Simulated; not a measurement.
```xyz
10
Lattice="0.0000 3.8329 0.0000 3.8329 0.0000 0.0000 0.0000 0.0000 -8.8072" Properties=species:S:1:pos:R:3 pbc="T T T"
La    0.0000    0.0000    0.0000
La    1.9164    1.9164   -4.4036
B     0.0000    1.9164   -6.5041
B     1.9164    0.0000   -2.1005
B     1.9164    0.0000   -6.5041
B     0.0000    1.9164   -2.1005
Ir    0.0000    0.0000   -3.0358
Ir    1.9164    1.9164   -7.4395
B     0.0000    0.0000   -5.1857
B     1.9164    1.9164   -0.7821
```

Space group I4mm; built by placing these elements on a known structure type; not relaxed (largest force 1.2 eV/Å); computed pressure about 8 GPa in this cell; computed without spin polarisation.

The calculation used an electronic-structure code, DFT, PAW plane waves, PBE.

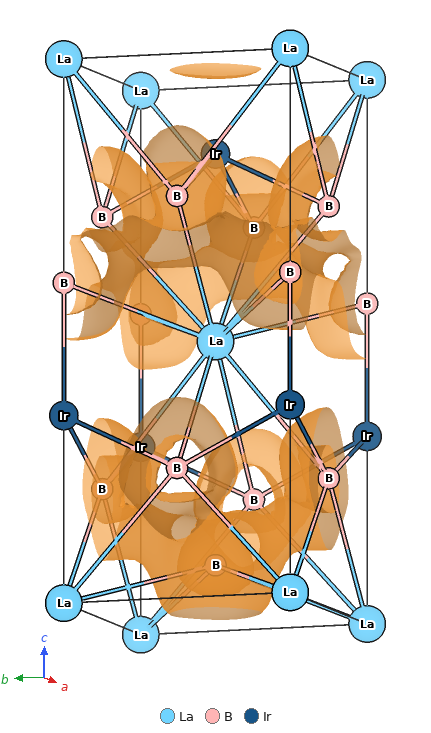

LaB3Ir. Isosurface of the electron localisation function at 0.6 (orange), seen at an oblique angle. Core shells are left out. Sticks mark near contacts.

Core electrons are frozen (PAW), and the valence fields are smoothed inside the atomic spheres.

Identify the bonds, lone pairs and shells in this picture.

The ELF exceeds this value in sheets that run through the cell in two directions, counted in one cell of 10 atoms. Any copies at cell faces, edges or corners count once.

Values along some short contacts:
B–Ir (2.13 Å): the ELF peaks at about 0.80 in the valence shell of B, 0.7 Å from its nucleus, and is about 0.45 at the midpoint. La–B (2.82 Å): the ELF peaks at about 0.65 in the valence shell of B, 0.8 Å from its nucleus, and drops to about 0.15 between the two atoms.

The run behind this (5 atoms in its input) took 79 s (wall time) on one thread (processor not recorded). The program was a development build.
